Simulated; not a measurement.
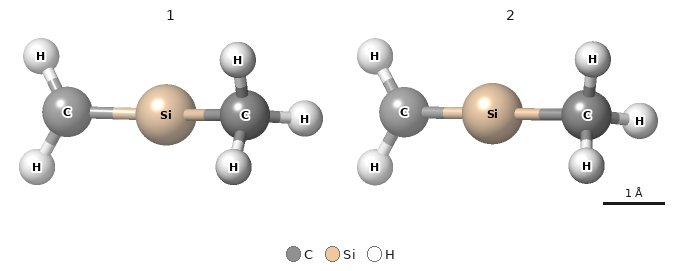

Two geometries of C2H5Si (charge +1), drawn at one scale. One is the start of a relaxation, the other its converged end. The picture is a ball-and-stick view, seen from a free direction.

All numbers below come from RKS PBE0-D4/def2-TZVP. Set-up: force threshold 0.005 eV/Å; at most 200 steps.

Which geometry has the lower energy?

Answer. Structure 1 is the relaxed one. Over 20 accepted moves (23 points after the start) the energy falls by 0.171 eV. Largest force component: 1.4 eV/Å at the start, 0.0044 eV/Å at the end. The line search rejected the trial steps at points 4, 10, 22 of the run, counted from 0. The atom that moves furthest after the best rigid fit is the Si atom (0.41 Å). By element the largest moves are Si 0.41 Å, H 0.26 Å, C 0.20 Å. Near-neighbour distances that change, for instance: C–Si 1.738 → 1.687 Å, C–Si 1.857 → 1.826 Å, C–H 1.098 → 1.090 Å. Among the angles between lasting bonds that change: C–Si–C 179.8° → 149.2°, Si–C–H 110.8° → 107.2°, H–C–H 108.0° → 110.9°.

Cost: the PBE0-D4/def2-TZVP relaxation behind this (8 atoms in its input) took 44 s of wall time on 2 threads of Arm Neoverse V2. Launch command: `dft run in.yaml --threads 2 --pin off --events-out ev --progress --plain --max-ram 4352MiB`. The host was shared, so the time is rough. The program was a development build.
